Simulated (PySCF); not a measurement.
# C₂H₈OSeSi: core binding energies at several levels of theory, part 3 of 3

PySCF 2.14.0. Atoms count from 0. Earlier steps stand in the parts before.

## (8) Core-electron binding energies: SCAN, X2C

What the job is given:

```
{"job": {"kind": "xps", "basis": "pcX-1"}, "charge": 0, "multiplicity": 1}
C     -1.654952     0.279672     1.005371
C     -0.795040     0.182837    -0.252602
Si     1.019343    -0.065224     0.105655
O      1.107232    -1.410768     1.086631
Se     2.175355    -0.386904    -1.850652
H     -2.721143     0.400712     0.758373
H     -1.552809    -0.624336     1.624443
H     -1.362980     1.139473     1.629518
H     -1.125125    -0.658049    -0.887487
H     -0.889004     1.088559    -0.875971
H      1.637803     1.127452     0.763114
H      1.980612    -1.795545     1.206103
H      3.257309     0.523265    -1.450585
```

With the program's defaults for keys left out, this is: delta-SCF UKS SCAN, pcX-1 on the ionised atom, pcseg-1 elsewhere, spin-free X2C.

The program printed:

```text
ground state, core basis on atom 0 (C), 137 functions
  cycle   1  E = -2869.63888283  |g| = 7.89e-01
  cycle   2  E = -2869.33766438  |g| = 1.43e+00
  cycle   3  E = -2869.76703261  |g| = 1.84e-01
  cycle   4  E = -2869.77497857  |g| = 5.73e-02
  cycle   5  E = -2869.77581447  |g| = 1.34e-02
  cycle   6  E = -2869.77586413  |g| = 3.04e-03
  cycle   7  E = -2869.77586871  |g| = 9.40e-04
  cycle   8  E = -2869.77586633  |g| = 4.52e-04
  E(ground) = -2869.82468509 Eh
hole in C 1s of atom 0
  cycle   1  E = -2858.53797230  |g| = 1.50e+00
  cycle   2  E = -2857.18364989  |g| = 2.03e+00
  cycle   3  E = -2858.97192511  |g| = 4.47e-01
  cycle   4  E = -2859.05504929  |g| = 2.50e-01
  cycle   5  E = -2859.08975869  |g| = 9.23e-02
  cycle   6  E = -2859.09392925  |g| = 3.29e-02
  cycle   7  E = -2859.09435423  |g| = 1.09e-02
  cycle   8  E = -2859.09441464  |g| = 4.07e-03
  cycle   9  E = -2859.09442448  |g| = 1.67e-03
  cycle  10  E = -2859.09442602  |g| = 7.91e-04
  cycle  11  E = -2859.09443010  |g| = 2.00e-04
  E(ion) = -2859.14290366 Eh   <S^2> = 0.7681   hole on atom = 1.000   binding energy = 290.666 eV
ground state, core basis on atom 1 (C), 137 functions
  cycle   1  E = -2869.77463740  |g| = 4.51e-02
  cycle   2  E = -2869.77431311  |g| = 5.61e-02
  cycle   3  E = -2869.77509597  |g| = 3.62e-03
  cycle   4  E = -2869.77509396  |g| = 3.23e-03
  cycle   5  E = -2869.77509862  |g| = 6.06e-04
  cycle   6  E = -2869.77509615  |g| = 1.99e-04
  E(ground) = -2869.82431451 Eh
hole in C 1s of atom 1
  cycle   1  E = -2858.53667260  |g| = 1.51e+00
  cycle   2  E = -2857.78055605  |g| = 1.84e+00
  cycle   3  E = -2859.04980218  |g| = 3.56e-01
  cycle   4  E = -2859.09617631  |g| = 1.41e-01
  cycle   5  E = -2859.10744149  |g| = 5.42e-02
  cycle   6  E = -2859.10920937  |g| = 8.18e-03
  cycle   7  E = -2859.10924097  |g| = 5.41e-03
  cycle   8  E = -2859.10925330  |g| = 2.36e-03
  cycle   9  E = -2859.10925600  |g| = 8.82e-04
  cycle  10  E = -2859.10925590  |g| = 4.40e-04
  E(ion) = -2859.15779231 Eh   <S^2> = 0.7679   hole on atom = 1.000   binding energy = 290.251 eV
ground state, core basis on atom 2 (Si), 149 functions
  cycle   1  E = -2869.87438410  |g| = 1.85e-01
  cycle   2  E = -2869.87414763  |g| = 5.61e-02
  cycle   3  E = -2869.87397406  |g| = 5.71e-02
  cycle   4  E = -2869.87478461  |g| = 9.59e-03
  cycle   5  E = -2869.87479882  |g| = 3.90e-03
  cycle   6  E = -2869.87480308  |g| = 2.70e-04
  E(ground) = -2869.88065334 Eh
hole in Si 1s of atom 2
  cycle   1  E = -2800.91554775  |g| = 4.35e+00
  cycle   2  E = -2800.48662446  |g| = 2.33e+00
  cycle   3  E = -2801.13671485  |g| = 1.07e+00
  cycle   4  E = -2801.90057794  |g| = 3.32e-01
  cycle   5  E = -2801.97215515  |g| = 8.30e-02
  cycle   6  E = -2801.97514283  |g| = 5.09e-02
  cycle   7  E = -2801.97649946  |g| = 1.86e-02
  cycle   8  E = -2801.97663461  |g| = 5.43e-03
  cycle   9  E = -2801.97664899  |g| = 1.73e-03
  cycle  10  E = -2801.97664938  |g| = 4.72e-04
  E(ion) = -2801.99107736 Eh   <S^2> = 0.7524   hole on atom = 1.000   binding energy = 1847.369 eV
hole in Si 2p of atom 2
  cycle   1  E = -2865.57437528  |g| = 1.24e+00
  cycle   2  E = -2865.08115272  |g| = 1.35e+00
  cycle   3  E = -2865.76363975  |g| = 4.32e-01
  cycle   4  E = -2865.89470546  |g| = 1.07e-01
  cycle   5  E = -2865.90093592  |g| = 5.51e-02
  cycle   6  E = -2865.90235082  |g| = 2.07e-02
  cycle   7  E = -2865.90251416  |g| = 5.46e-03
  cycle   8  E = -2865.90252879  |g| = 1.81e-03
  cycle   9  E = -2865.90253041  |g| = 5.04e-04
  cycle  10  E = -2865.90253023  |g| = 1.83e-04
  E(ion) = -2865.91949995 Eh   <S^2> = 0.7521   hole on atom = 1.003   binding energy = 107.788 eV
  2p3/2 = 107.538 eV   2p1/2 = 108.161 eV
ground state, core basis on atom 3 (O), 137 functions
  cycle   1  E = -2869.77786974  |g| = 3.76e-02
  cycle   2  E = -2869.77770565  |g| = 3.61e-02
  cycle   3  E = -2869.77813963  |g| = 8.73e-03
  cycle   4  E = -2869.77816955  |g| = 3.35e-03
  cycle   5  E = -2869.77817148  |g| = 1.04e-03
  cycle   6  E = -2869.77816498  |g| = 2.27e-04
  E(ground) = -2869.82406428 Eh
hole in O 1s of atom 3
  cycle   1  E = -2849.17792126  |g| = 2.21e+00
  cycle   2  E = -2847.44152964  |g| = 2.49e+00
  cycle   3  E = -2849.70001416  |g| = 6.90e-01
  cycle   4  E = -2849.90112744  |g| = 3.51e-01
  cycle   5  E = -2849.97551202  |g| = 1.27e-01
  cycle   6  E = -2849.98634148  |g| = 3.06e-02
  cycle   7  E = -2849.98695313  |g| = 1.03e-02
  cycle   8  E = -2849.98701207  |g| = 3.58e-03
  cycle   9  E = -2849.98702117  |g| = 8.17e-04
  cycle  10  E = -2849.98701976  |g| = 3.59e-04
  E(ion) = -2850.03379939 Eh   <S^2> = 0.7612   hole on atom = 1.000   binding energy = 538.521 eV
```

Wall time 32 s (1 thread of Arm Neoverse V1, shared host); peak memory 0.68 GiB.

The holes in one table. −ε is the ground-state orbital energy:

| hole | stands for | environment | ΔSCF (eV; 2p as the shell's mean) | −ε (eV) | ⟨S²⟩ |
| --- | --- | --- | --- | --- | --- |
| C1s on C0 | C0 | methyl carbon | 290.67 | 273.4 | 0.768 |
| C1s on C1 | C1 | sp3 CH2 bonded to Si | 290.25 | 273.4 | 0.768 |
| Si1s on Si2 | Si2 | silicon bonded to C, O, Se, H | 1847.37 | 1794.3 | 0.752 |
| Si2p on Si2 | Si2 | silicon bonded to C, O, Se, H | 107.75 | 97.1 | 0.752 |
| O1s on O3 | O3 | oxygen bonded to Si, H | 538.52 | 516.5 | 0.761 |

With the spin-orbit splitting: Si2 2p3/2 107.54, 2p1/2 108.16 eV. The table gives each 2p level as the mean over the whole 2p shell (two parts 2p3/2, one part 2p1/2), which differs a little from the single hole in the log.

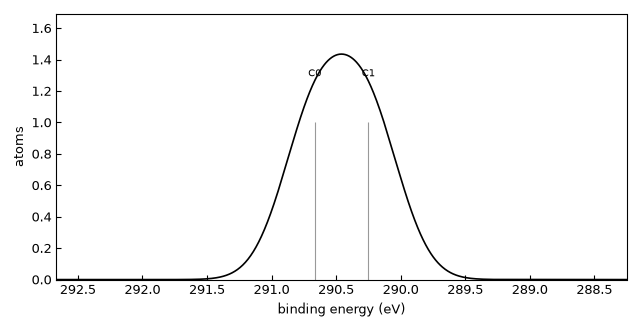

The C1s photoelectron lines, weighted by the number of atoms. Lines are broadened to a width of 0.60 eV (Gaussian).

## (9) Core holes by ΔSCF: SCAN, X2C

Same as in step 8 but for these lines:

```diff
@@ -1,2 +1,2 @@
-{"job": {"kind": "xps", "basis": "pcX-1"}, "charge": 0, "multiplicity": 1}
+{"job": {"kind": "xps", "basis": "def2-TZVP"}, "charge": 0, "multiplicity": 1}
 C     -1.654952     0.279672     1.005371
```

With the program's defaults for keys left out, this is: delta-SCF UKS SCAN, def2-TZVP on the ionised atom, pcseg-1 elsewhere, spin-free X2C.

The program printed:

```text
ground state, core basis on atom 0 (C), 144 functions
  cycle   1  E = -2869.65405020  |g| = 7.95e-01
  cycle   2  E = -2869.34692566  |g| = 1.44e+00
  cycle   3  E = -2869.78495101  |g| = 1.85e-01
  cycle   4  E = -2869.79293016  |g| = 5.75e-02
  cycle   5  E = -2869.79377164  |g| = 1.41e-02
  cycle   6  E = -2869.79383014  |g| = 3.21e-03
  cycle   7  E = -2869.79383813  |g| = 1.10e-03
  cycle   8  E = -2869.79383715  |g| = 4.75e-04
  E(ground) = -2869.84308245 Eh
hole in C 1s of atom 0
  cycle   1  E = -2858.55445374  |g| = 1.47e+00
  cycle   2  E = -2856.99750728  |g| = 1.97e+00
  cycle   3  E = -2858.93583779  |g| = 5.01e-01
  cycle   4  E = -2859.06147005  |g| = 2.44e-01
  cycle   5  E = -2859.09223192  |g| = 1.04e-01
  cycle   6  E = -2859.09751066  |g| = 3.71e-02
  cycle   7  E = -2859.09804684  |g| = 1.17e-02
  cycle   8  E = -2859.09811846  |g| = 4.20e-03
  cycle   9  E = -2859.09813198  |g| = 1.86e-03
  cycle  10  E = -2859.09813674  |g| = 8.60e-04
  cycle  11  E = -2859.09813808  |g| = 2.46e-04
  E(ion) = -2859.14663989 Eh   <S^2> = 0.7671   hole on atom = 1.000   binding energy = 291.065 eV
ground state, core basis on atom 1 (C), 144 functions
  cycle   1  E = -2869.79493026  |g| = 2.11e-02
  cycle   2  E = -2869.79487691  |g| = 2.48e-02
  cycle   3  E = -2869.79502721  |g| = 2.13e-03
  cycle   4  E = -2869.79503721  |g| = 1.18e-03
  cycle   5  E = -2869.79503575  |g| = 3.32e-04
  E(ground) = -2869.84466548 Eh
hole in C 1s of atom 1
  cycle   1  E = -2858.55493069  |g| = 1.47e+00
  cycle   2  E = -2857.82292350  |g| = 1.71e+00
  cycle   3  E = -2859.03419123  |g| = 3.99e-01
  cycle   4  E = -2859.10121746  |g| = 1.39e-01
  cycle   5  E = -2859.11250338  |g| = 5.15e-02
  cycle   6  E = -2859.11408878  |g| = 9.13e-03
  cycle   7  E = -2859.11412495  |g| = 5.44e-03
  cycle   8  E = -2859.11413997  |g| = 2.49e-03
  cycle   9  E = -2859.11414562  |g| = 8.61e-04
  cycle  10  E = -2859.11414565  |g| = 4.52e-04
  E(ion) = -2859.16277804 Eh   <S^2> = 0.7669   hole on atom = 1.000   binding energy = 290.669 eV
ground state, core basis on atom 2 (Si), 146 functions
  cycle   1  E = -2869.83088621  |g| = 5.31e-02
  cycle   2  E = -2869.83058202  |g| = 5.80e-02
  cycle   3  E = -2869.83132079  |g| = 1.28e-02
  cycle   4  E = -2869.83136690  |g| = 2.92e-03
  cycle   5  E = -2869.83137054  |g| = 1.15e-03
  cycle   6  E = -2869.83136997  |g| = 3.02e-04
  E(ground) = -2869.83816275 Eh
hole in Si 1s of atom 2
  cycle   1  E = -2800.85593294  |g| = 2.96e+00
  cycle   2  E = -2800.25132148  |g| = 2.04e+00
  cycle   3  E = -2801.07738088  |g| = 9.65e-01
  cycle   4  E = -2801.76770141  |g| = 2.11e-01
  cycle   5  E = -2801.79562247  |g| = 6.22e-02
  cycle   6  E = -2801.79773381  |g| = 2.48e-02
  cycle   7  E = -2801.79811009  |g| = 7.10e-03
  cycle   8  E = -2801.79813944  |g| = 2.15e-03
  cycle   9  E = -2801.79814342  |g| = 8.39e-04
  cycle  10  E = -2801.79814421  |g| = 5.86e-04
  cycle  11  E = -2801.79814332  |g| = 2.98e-04
  E(ion) = -2801.81301718 Eh   <S^2> = 0.7522   hole on atom = 1.000   binding energy = 1851.058 eV
hole in Si 2p of atom 2
  cycle   1  E = -2865.53715575  |g| = 1.19e+00
  cycle   2  E = -2864.95402524  |g| = 1.36e+00
  cycle   3  E = -2865.70486743  |g| = 4.63e-01
  cycle   4  E = -2865.85524475  |g| = 1.05e-01
  cycle   5  E = -2865.86147638  |g| = 4.98e-02
  cycle   6  E = -2865.86275319  |g| = 1.91e-02
  cycle   7  E = -2865.86290409  |g| = 5.51e-03
  cycle   8  E = -2865.86291797  |g| = 1.71e-03
  cycle   9  E = -2865.86292176  |g| = 5.28e-04
  cycle  10  E = -2865.86292296  |g| = 1.71e-04
  E(ion) = -2865.88173423 Eh   <S^2> = 0.7518   hole on atom = 1.003   binding energy = 107.660 eV
  2p3/2 = 107.495 eV   2p1/2 = 108.109 eV
ground state, core basis on atom 3 (O), 144 functions
  cycle   1  E = -2869.82371953  |g| = 5.32e-02
  cycle   2  E = -2869.82244452  |g| = 9.74e-02
  cycle   3  E = -2869.82421316  |g| = 7.22e-03
  cycle   4  E = -2869.82422330  |g| = 2.58e-03
  cycle   5  E = -2869.82422479  |g| = 5.20e-04
  cycle   6  E = -2869.82422472  |g| = 9.75e-05
  E(ground) = -2869.87009076 Eh
hole in O 1s of atom 3
  cycle   1  E = -2849.21874611  |g| = 2.13e+00
  cycle   2  E = -2847.49203613  |g| = 2.28e+00
  cycle   3  E = -2849.67224109  |g| = 7.54e-01
  cycle   4  E = -2849.95331757  |g| = 2.99e-01
  cycle   5  E = -2850.00008817  |g| = 1.36e-01
  cycle   6  E = -2850.01235879  |g| = 2.90e-02
  cycle   7  E = -2850.01293549  |g| = 9.83e-03
  cycle   8  E = -2850.01298369  |g| = 3.47e-03
  cycle   9  E = -2850.01299213  |g| = 8.70e-04
  cycle  10  E = -2850.01299134  |g| = 3.59e-04
  E(ion) = -2850.05938003 Eh   <S^2> = 0.7610   hole on atom = 1.000   binding energy = 539.077 eV
```

Run time: 36 s. Hardware: 1 thread of Arm Neoverse V1, shared host; peak memory 0.68 GiB.

Binding energies by hole, beside the orbital energy of the ground state; the difference holds orbital relaxation and, for a density functional, its self-interaction error:

```
       hole  stands for                    environment  ΔSCF (eV; 2p as the shell's mean)  −ε (eV)   ⟨S²⟩
  C1s on C0          C0                  methyl carbon                             291.07    273.5  0.767
  C1s on C1          C1           sp3 CH2 bonded to Si                             290.67    273.5  0.767
Si1s on Si2         Si2  silicon bonded to C, O, Se, H                            1851.06   1795.1  0.752
Si2p on Si2         Si2  silicon bonded to C, O, Se, H                             107.70     97.0  0.752
  O1s on O3          O3         oxygen bonded to Si, H                             539.08    516.7  0.761
```

With the spin-orbit splitting: Si2 2p3/2 107.50, 2p1/2 108.11 eV. The table gives each 2p level as the mean over the whole 2p shell (two parts 2p3/2, one part 2p1/2), which differs a little from the single hole in the log.

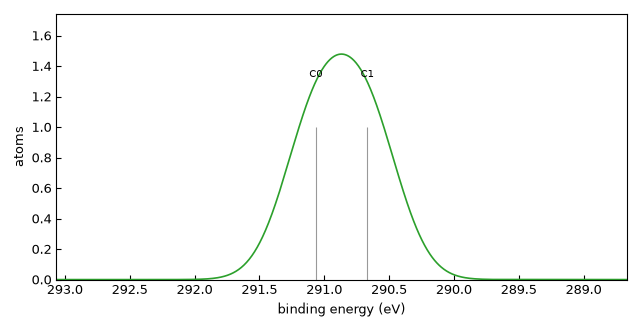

The C1s photoelectron lines, weighted by the number of atoms. Lines are broadened to a width of 0.60 eV (Gaussian).

## (10) Core holes by ΔSCF: SCAN, non-relativistic

Same as in step 9 but for these lines:

```diff
@@ -1,2 +1,2 @@
-{"job": {"kind": "xps", "basis": "def2-TZVP"}, "charge": 0, "multiplicity": 1}
+{"job": {"kind": "xps", "x2c": false}, "charge": 0, "multiplicity": 1}
 C     -1.654952     0.279672     1.005371
```

With the program's defaults for keys left out, this is: delta-SCF UKS SCAN, pcX-2 on the ionised atom, pcseg-1 elsewhere, non-relativistic.

The program printed:

```text
ground state, core basis on atom 0 (C), 158 functions
  cycle   1  E = -2846.98792779  |g| = 7.84e-01
  cycle   2  E = -2846.67403218  |g| = 1.44e+00
  cycle   3  E = -2847.11317616  |g| = 1.75e-01
  cycle   4  E = -2847.11998487  |g| = 6.55e-02
  cycle   5  E = -2847.12106740  |g| = 1.29e-02
  cycle   6  E = -2847.12111117  |g| = 3.53e-03
  cycle   7  E = -2847.12111959  |g| = 1.18e-03
  cycle   8  E = -2847.12112083  |g| = 4.62e-04
  E(ground) = -2847.16744674 Eh
hole in C 1s of atom 0
  cycle   1  E = -2835.88374913  |g| = 1.50e+00
  cycle   2  E = -2834.36669663  |g| = 2.10e+00
  cycle   3  E = -2836.31592925  |g| = 4.52e-01
  cycle   4  E = -2836.40429241  |g| = 2.52e-01
  cycle   5  E = -2836.43853001  |g| = 9.57e-02
  cycle   6  E = -2836.44291036  |g| = 3.44e-02
  cycle   7  E = -2836.44336744  |g| = 1.31e-02
  cycle   8  E = -2836.44344417  |g| = 4.76e-03
  cycle   9  E = -2836.44345858  |g| = 1.84e-03
  cycle  10  E = -2836.44346351  |g| = 9.51e-04
  cycle  11  E = -2836.44346178  |g| = 2.38e-04
  E(ion) = -2836.48936713 Eh   <S^2> = 0.7687   hole on atom = 1.000   binding energy = 290.565 eV
ground state, core basis on atom 1 (C), 158 functions
  cycle   1  E = -2847.12209316  |g| = 4.20e-02
  cycle   2  E = -2847.12203799  |g| = 2.45e-02
  cycle   3  E = -2847.12213765  |g| = 1.42e-02
  cycle   4  E = -2847.12218651  |g| = 1.50e-03
  cycle   5  E = -2847.12218646  |g| = 3.09e-04
  E(ground) = -2847.16896505 Eh
hole in C 1s of atom 1
  cycle   1  E = -2835.88480660  |g| = 1.51e+00
  cycle   2  E = -2835.10830993  |g| = 1.87e+00
  cycle   3  E = -2836.40375385  |g| = 3.47e-01
  cycle   4  E = -2836.44680534  |g| = 1.46e-01
  cycle   5  E = -2836.45844341  |g| = 5.40e-02
  cycle   6  E = -2836.46004547  |g| = 9.90e-03
  cycle   7  E = -2836.46007183  |g| = 8.23e-03
  cycle   8  E = -2836.46010075  |g| = 2.55e-03
  cycle   9  E = -2836.46010626  |g| = 1.01e-03
  cycle  10  E = -2836.46010643  |g| = 5.31e-04
  cycle  11  E = -2836.46010497  |g| = 1.20e-04
  E(ion) = -2836.50612775 Eh   <S^2> = 0.7686   hole on atom = 1.000   binding energy = 290.151 eV
ground state, core basis on atom 2 (Si), 169 functions
  cycle   1  E = -2847.16771629  |g| = 3.54e-02
  cycle   2  E = -2847.16765830  |g| = 3.21e-02
  cycle   3  E = -2847.16790318  |g| = 8.64e-03
  cycle   4  E = -2847.16792122  |g| = 2.70e-03
  cycle   5  E = -2847.16792537  |g| = 7.46e-04
  cycle   6  E = -2847.16792432  |g| = 2.18e-04
  E(ground) = -2847.17270918 Eh
hole in Si 1s of atom 2
  cycle   1  E = -2778.37888281  |g| = 4.32e+00
  cycle   2  E = -2777.78549773  |g| = 2.42e+00
  cycle   3  E = -2778.50326431  |g| = 1.13e+00
  cycle   4  E = -2779.35168855  |g| = 3.58e-01
  cycle   5  E = -2779.43197468  |g| = 8.31e-02
  cycle   6  E = -2779.43494057  |g| = 4.26e-02
  cycle   7  E = -2779.43604147  |g| = 1.34e-02
  cycle   8  E = -2779.43612672  |g| = 5.23e-03
  cycle   9  E = -2779.43613610  |g| = 2.43e-03
  cycle  10  E = -2779.43613904  |g| = 7.08e-04
  cycle  11  E = -2779.43613974  |g| = 2.99e-04
  E(ion) = -2779.44777471 Eh   <S^2> = 0.7525   hole on atom = 1.000   binding energy = 1842.889 eV
hole in Si 2p of atom 2
  cycle   1  E = -2842.87201514  |g| = 1.24e+00
  cycle   2  E = -2842.28667966  |g| = 1.43e+00
  cycle   3  E = -2843.05655600  |g| = 4.51e-01
  cycle   4  E = -2843.19435844  |g| = 1.16e-01
  cycle   5  E = -2843.20187414  |g| = 4.86e-02
  cycle   6  E = -2843.20298311  |g| = 2.20e-02
  cycle   7  E = -2843.20317665  |g| = 7.37e-03
  cycle   8  E = -2843.20319746  |g| = 2.20e-03
  cycle   9  E = -2843.20320190  |g| = 6.29e-04
  cycle  10  E = -2843.20320154  |g| = 2.14e-04
  E(ion) = -2843.21917276 Eh   <S^2> = 0.7522   hole on atom = 1.003   binding energy = 107.581 eV
  2p3/2 = 107.335 eV   2p1/2 = 107.954 eV
ground state, core basis on atom 3 (O), 158 functions
  cycle   1  E = -2847.15216105  |g| = 6.45e-02
  cycle   2  E = -2847.15136097  |g| = 7.84e-02
  cycle   3  E = -2847.15240469  |g| = 2.55e-02
  cycle   4  E = -2847.15251144  |g| = 4.78e-03
  cycle   5  E = -2847.15252172  |g| = 8.59e-04
  cycle   6  E = -2847.15251871  |g| = 1.45e-04
  E(ground) = -2847.19551955 Eh
hole in O 1s of atom 3
  cycle   1  E = -2826.56071429  |g| = 2.22e+00
  cycle   2  E = -2824.80444235  |g| = 2.52e+00
  cycle   3  E = -2827.10277490  |g| = 6.80e-01
  cycle   4  E = -2827.29129561  |g| = 3.59e-01
  cycle   5  E = -2827.36853485  |g| = 1.27e-01
  cycle   6  E = -2827.37907880  |g| = 3.17e-02
  cycle   7  E = -2827.37973811  |g| = 1.04e-02
  cycle   8  E = -2827.37979810  |g| = 3.66e-03
  cycle   9  E = -2827.37980603  |g| = 8.69e-04
  cycle  10  E = -2827.37980582  |g| = 3.68e-04
  E(ion) = -2827.42311234 Eh   <S^2> = 0.7617   hole on atom = 1.000   binding energy = 538.035 eV
```

It took 38 s on 1 thread of Arm Neoverse V1, shared host; peak memory 0.68 GiB.

Binding energies by hole, beside the orbital energy of the ground state; the difference holds orbital relaxation and, for a density functional, its self-interaction error:

| hole | stands for | environment | ΔSCF (eV; 2p as the shell's mean) | −ε (eV) | ⟨S²⟩ |
| --- | --- | --- | --- | --- | --- |
| C1s on C0 | C0 | methyl carbon | 290.57 | 273.5 | 0.769 |
| C1s on C1 | C1 | sp3 CH2 bonded to Si | 290.15 | 273.5 | 0.769 |
| Si1s on Si2 | Si2 | silicon bonded to C, O, Se, H | 1842.89 | 1790.0 | 0.752 |
| Si2p on Si2 | Si2 | silicon bonded to C, O, Se, H | 107.54 | 97.0 | 0.752 |
| O1s on O3 | O3 | oxygen bonded to Si, H | 538.03 | 516.4 | 0.762 |

With the spin-orbit splitting: Si2 2p3/2 107.34, 2p1/2 107.95 eV. The table gives each 2p level as the mean over the whole 2p shell (two parts 2p3/2, one part 2p1/2), which differs a little from the single hole in the log.

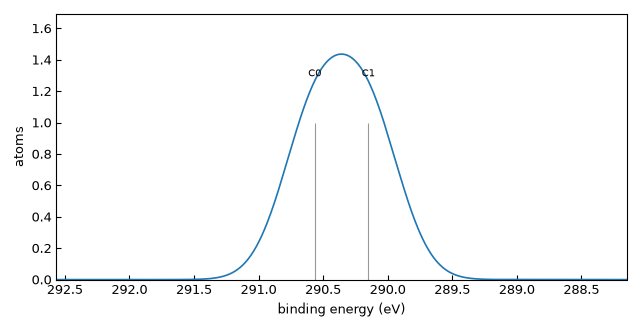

The C1s photoelectron lines, weighted by the number of atoms. Lines are broadened to a width of 0.60 eV (Gaussian).

## (11) Outcome

The summary covers parts 1 to 3.

| quantity | value |
| --- | --- |
| point group | C1 |
| rotational constants (main isotopes) | 4.94, 1.12, 0.97 GHz |
| C1s binding energies, SCAN/pcX-2 | C0 290.67, C1 290.26 eV |
| Si1s binding energies, SCAN/pcX-2 | Si2 1847.23 eV |
| Si2p binding energies, SCAN/pcX-2 | Si2 107.47 eV |
| O1s binding energies, SCAN/pcX-2 | O3 538.41 eV |
| C1s binding energies, B3LYP/pcX-2 | C0 290.77, C1 290.31 eV |
| Si1s binding energies, B3LYP/pcX-2 | Si2 1845.89 eV |
| Si2p binding energies, B3LYP/pcX-2 | Si2 107.46 eV |
| O1s binding energies, B3LYP/pcX-2 | O3 538.18 eV |
| C1s binding energies, PBE0/pcX-2 | C0 290.22, C1 289.82 eV |
| Si1s binding energies, PBE0/pcX-2 | Si2 1845.09 eV |
| Si2p binding energies, PBE0/pcX-2 | Si2 107.16 eV |
| O1s binding energies, PBE0/pcX-2 | O3 537.67 eV |
| C1s binding energies, PBE/pcX-2 | C0 289.84, C1 289.45 eV |
| Si1s binding energies, PBE/pcX-2 | Si2 1843.82 eV |
| Si2p binding energies, PBE/pcX-2 | Si2 106.72 eV |
| O1s binding energies, PBE/pcX-2 | O3 537.34 eV |
| C1s binding energies, HF/pcX-2 | C0 290.55, C1 290.04 eV |
| Si1s binding energies, HF/pcX-2 | Si2 1848.36 eV |
| Si2p binding energies, HF/pcX-2 | Si2 107.15 eV |
| O1s binding energies, HF/pcX-2 | O3 537.86 eV |
| C1s binding energies, SCAN/pcX-1 | C0 290.67, C1 290.25 eV |
| Si1s binding energies, SCAN/pcX-1 | Si2 1847.37 eV |
| Si2p binding energies, SCAN/pcX-1 | Si2 107.75 eV |
| O1s binding energies, SCAN/pcX-1 | O3 538.52 eV |
| C1s binding energies, SCAN/def2-TZVP | C0 291.07, C1 290.67 eV |
| Si1s binding energies, SCAN/def2-TZVP | Si2 1851.06 eV |
| Si2p binding energies, SCAN/def2-TZVP | Si2 107.70 eV |
| O1s binding energies, SCAN/def2-TZVP | O3 539.08 eV |
| C1s binding energies, SCAN/pcX-2, non-relativistic | C0 290.57, C1 290.15 eV |
| Si1s binding energies, SCAN/pcX-2, non-relativistic | Si2 1842.89 eV |
| Si2p binding energies, SCAN/pcX-2, non-relativistic | Si2 107.54 eV |
| O1s binding energies, SCAN/pcX-2, non-relativistic | O3 538.03 eV |

What this shows: Single values in the summary come from the first sound run of each kind (SCAN/pcX-2), which need not be the best level. The start of the PBE0/def2-SVP relaxation was shaken at random by about 0.01 Å, so part of the energy gained, and of the first lengths quoted, undoes that. The optimisation took 16 steps and gained 0.255 eV; among the close pairs (by a distance rule), Si2–O3 changed most, from 1.612 to 1.667 Å. At PBE0/pcX-2: The C1s levels kept as sound span 0.39 eV, from C1 (sp3 CH2 bonded to Si) up to C0 (methyl carbon). At PBE/pcX-2: C0 (methyl carbon) binds its C1s electron 0.39 eV more tightly than C1 (sp3 CH2 bonded to Si). At HF/pcX-2: The C1s levels kept as sound span 0.52 eV, from C1 (sp3 CH2 bonded to Si) up to C0 (methyl carbon). At SCAN/pcX-1: The C1s levels kept as sound span 0.42 eV, from C1 (sp3 CH2 bonded to Si) up to C0 (methyl carbon). At SCAN/def2-TZVP: The C1s levels kept as sound span 0.40 eV, from C1 (sp3 CH2 bonded to Si) up to C0 (methyl carbon). At SCAN/pcX-2, non-relativistic: The C1s levels kept as sound span 0.41 eV, from C1 (sp3 CH2 bonded to Si) up to C0 (methyl carbon).
